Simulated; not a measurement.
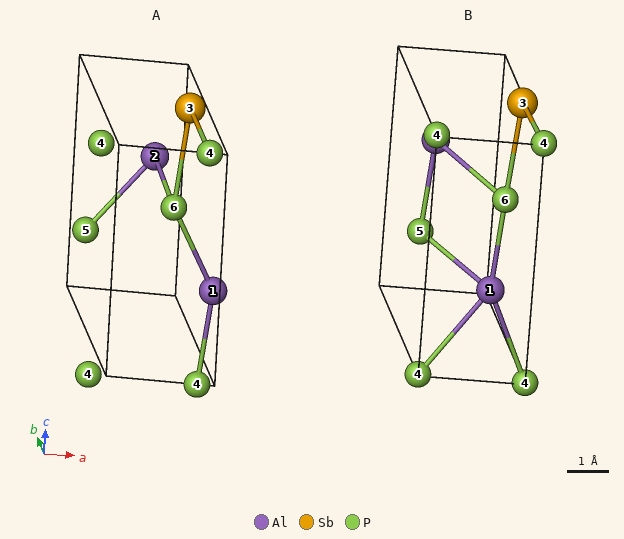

Two geometries of solid Al₂SbP₃ (built on the Ca2CuO3-71 type type), drawn at one scale. One is the start of a relaxation, the other its converged end. A ball-and-stick model of the cell of the calculation, reduced to other axes, seen from a free direction. Lengths and directions refer to the drawn axes.

Level of theory: DFT, PBEsol, plane waves, PAW. Settings: plane-wave cutoff 420 eV; k-point mesh 8 × 8 × 8; occupations fermi dirac; smearing width 0.05 eV; no spin polarisation; cell and atoms relaxed; force threshold 0.01 eV/Å; at most 120 steps.

### Which geometry has the lower energy?

Structure A is the relaxed one. Case: shaken. After 14 accepted moves (16 points after the start) the energy has fallen by 148 meV per atom. The largest force component goes from 1.7 to 0.0012 eV/Å. Pressure: −1.29 GPa at the start and 0.00 GPa at the end. The line search rejected the trial step at point 12 of the run, counted from 0. At 1 point the geometry stayed and the basis and grid were re-selected for the new cell (energy shift of less than 0.05 meV per atom at most each time). The largest move relative to the cell is that of Al2, 0.97 Å roughly along +a. Largest moves by element: Al 0.97 Å, P 0.53 Å, Sb 0.41 Å. The drawn cell changes as follows: a 2.741 → 2.788 Å (+1.7 %), b 5.211 → 5.251 Å (+0.8 %), c 8.206 → 8.057 Å (−1.8 %), α 107.9° → 109.0°, β 99.5° → 101.3°; the volume changes by −0.7 %. Near-neighbour distances that change, for instance: Al2–P5 3.738 → 2.582 Å, Al1–P6 3.663 → 2.559 Å, Al2–P4 2.786 → 3.849 Å, Al1–P5 2.874 → 3.843 Å. New near contacts form, among them: Al1–P6 (3.66 → 2.56 Å), Al2–P5 (3.74 → 2.58 Å). Among the angles between lasting bonds that change: Al1–P4–Al2 121.9° → 179.7°, Al2–P5–Sb3 176.8° → 145.7°, Al1–P6–Sb3 179.3° → 148.8°. The space group (tolerance 0.01 Å) goes from P1 (No. 1) to C2/m (No. 12). Cost: 9.8 min on 2 threads of Arm Neoverse V1, with other jobs on the host, peak memory 0.81 GiB.
